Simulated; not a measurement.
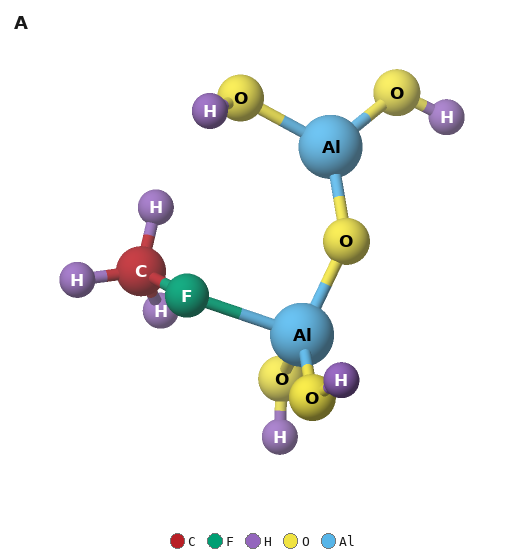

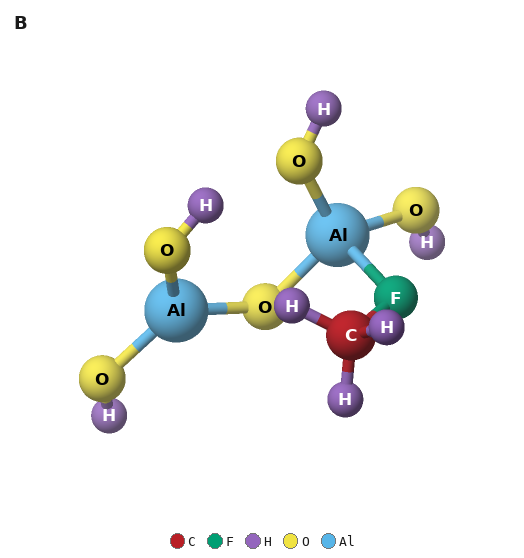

2 stationary structures of one formula. Geometries: PBE-D4/def2-SVP. Electronic energies: PBE-D4/def2-SVP, without zero-point energy. No frequency run is at hand to confirm each as a minimum.

> Which structure is the most stable?

B is lowest; A lies 2.8 kcal/mol above it.

Run times: of two timed runs behind this, the shorter took 58 s of wall time and the longer 85 s, on one NVIDIA H100 GPU, with 4 threads (processor not recorded). Some shared GPUs; development build.
